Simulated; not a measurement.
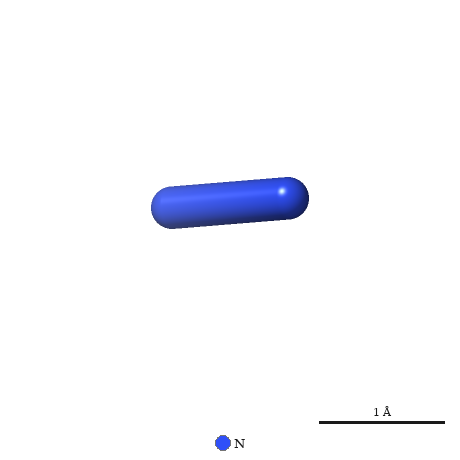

Figure made from data computed with an electronic-structure code.

Rendered structure (stick style). Every bond is drawn as one stick, whatever its order.

Describe the molecule.

Formula N₂. The point group is D∞h.

The PBE0-D4/def2-TZVP relaxation behind this (2 atoms in its input) took 1.2 s (wall time) on 2 threads of Intel Xeon Platinum 8375C. The host was shared, so the time is rough. The program was a development build.
